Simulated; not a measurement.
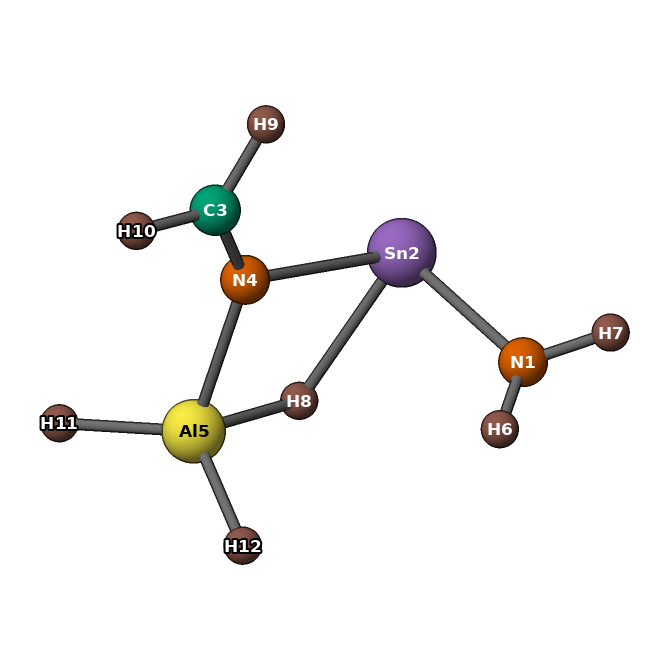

The questions are on Mulliken charges. The computed structure is the end point of a PBE-D4/def2-SVP optimisation. No frequency run is at hand to confirm it as a minimum. Method: RKS PBE-D4/def2-SVP, core potentials on Sn.

Give the Mulliken charges atom by atom.

```tsv
atom	value (e)
N1	−0.42
Sn2	0.44
C3	0.08
N4	−0.38
Al5	0.39
H6	0.13
H7	0.12
H8	−0.17
H9	0.05
H10	0.06
H11	−0.14
H12	−0.15
```

Mulliken values depend strongly on the basis set and can even reverse the polarity of a bond.

Cost: the run behind this (12 atoms in its input) took 48 s of wall time on 2 threads of AMD EPYC 7R13. The host was shared, and the program was a development build.
